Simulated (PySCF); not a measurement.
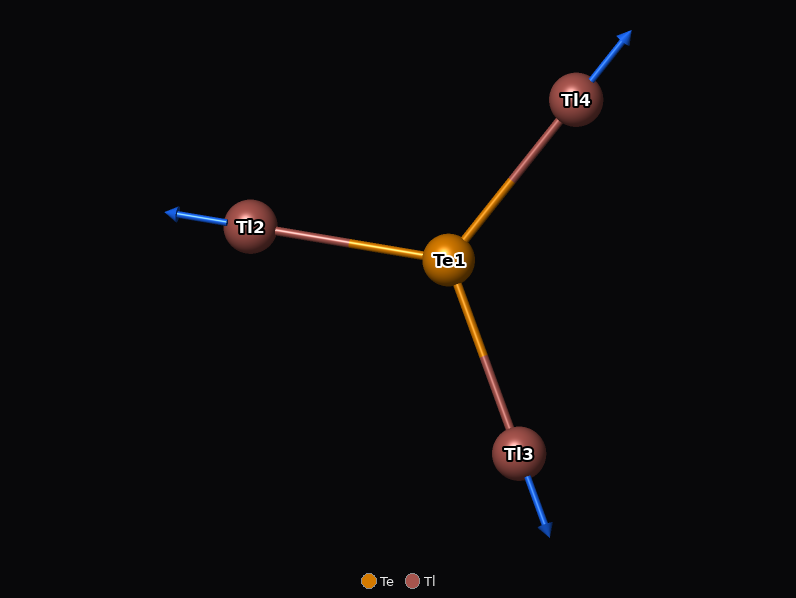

The arrows show one normal mode. State: charge +1, singlet. Harmonic vibrations computed with RKS-based PBE0, Te def2-TZVP with ECP28, Tl def2-TZVP with ECP60; scalar-relativistic core potentials; density fitting (PySCF 2.14.0) at a stationary point of the same level.

**What kind of motion is it?**

Mostly in-phase stretching of 3 Tl–Te bonds.

**Estimate its harmonic wavenumber.**

76 cm⁻¹, symmetry a1' in D3h, infrared intensity 0.0 km/mol; it is mode 4 of 6 counted from the lowest.

The run warned: a mode under 25 cm-1 is near the numerical noise.

Its softest mode lies under 30 cm⁻¹, so another, bent or twisted shape can't be ruled out.

Cost: the PySCF run behind this (4 atoms in its input) needed 83 s (wall time) on 8 threads (processor not recorded).
